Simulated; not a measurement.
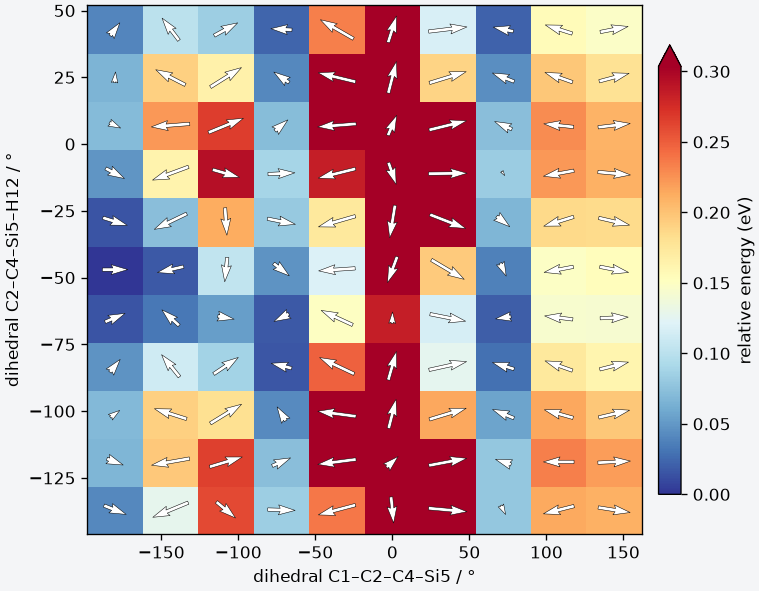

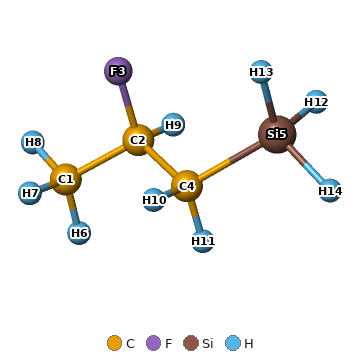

Energy landscape of C₃H₉FSi, SMILES CC(F)C[SiH3]. Coordinates scanned: (1) dihedral C1–C2–C4–Si5; (2) dihedral C2–C4–Si5–H12. Nothing is relaxed (all other coordinates rigid). The scan uses a 10 × 11 grid. Points are written as (first, second). Energies: eV, counted from the lowest grid point. Energies and slopes of some neighbouring points disagree (a jump in structure or state, or too coarse a mesh). These are results of RKS PBE-D4/def2-SVP, not measurements.

The picture shows one coloured cell a grid point, arrows along the force (downhill), their lengths compressed, one colour for all values above the top of the scale. The second picture is the structure at the lowest point.

Q: Describe this landscape.

A: The lowest grid point is at (−180°, −47°). Some other grid points that lie below all their computed neighbours, which need not make them true minima: (−72°, −83°) (0.016 eV higher); (72°, −65°) (0.020 eV higher). The highest grid point, (0°, 7°), lies 0.609 eV above the lowest.

The values on the grid:

| dihedral C2–C4–Si5–H12 ↓, dihedral C1–C2–C4–Si5 → | −180 | −144 | −108 | −72 | −36 | 0 | 36 | 72 | 108 | 144 |
| --- | --- | --- | --- | --- | --- | --- | --- | --- | --- | --- |
| 43 | 0.040 | 0.100 | 0.084 | 0.023 | 0.235 | 0.346 | 0.117 | 0.022 | 0.156 | 0.148 |
| 25 | 0.066 | 0.192 | 0.166 | 0.041 | 0.347 | 0.490 | 0.189 | 0.045 | 0.198 | 0.180 |
| 7 | 0.070 | 0.222 | 0.266 | 0.071 | 0.373 | 0.609 | 0.311 | 0.073 | 0.228 | 0.209 |
| −11 | 0.048 | 0.163 | 0.293 | 0.089 | 0.284 | 0.604 | 0.380 | 0.082 | 0.222 | 0.211 |
| −29 | 0.015 | 0.073 | 0.213 | 0.080 | 0.174 | 0.475 | 0.319 | 0.067 | 0.185 | 0.185 |
| −47 | 0.000 | 0.017 | 0.104 | 0.047 | 0.119 | 0.330 | 0.196 | 0.038 | 0.149 | 0.154 |
| −65 | 0.015 | 0.033 | 0.053 | 0.017 | 0.151 | 0.284 | 0.115 | 0.020 | 0.144 | 0.143 |
| −83 | 0.046 | 0.112 | 0.088 | 0.016 | 0.249 | 0.363 | 0.126 | 0.029 | 0.174 | 0.162 |
| −101 | 0.069 | 0.191 | 0.181 | 0.043 | 0.339 | 0.503 | 0.215 | 0.057 | 0.215 | 0.197 |
| −119 | 0.067 | 0.197 | 0.265 | 0.073 | 0.332 | 0.587 | 0.322 | 0.079 | 0.234 | 0.220 |
| −137 | 0.041 | 0.128 | 0.260 | 0.084 | 0.238 | 0.545 | 0.350 | 0.079 | 0.215 | 0.211 |

Each point was launched as `dft run input.yaml --threads 1 --pin off --max-ram 2560MiB --backend cpu --events-out ev --progress --plain --runs-dir out`. Time for the 110 points that were run: 13 min on 1 thread of Arm Neoverse V1, on a shared host.
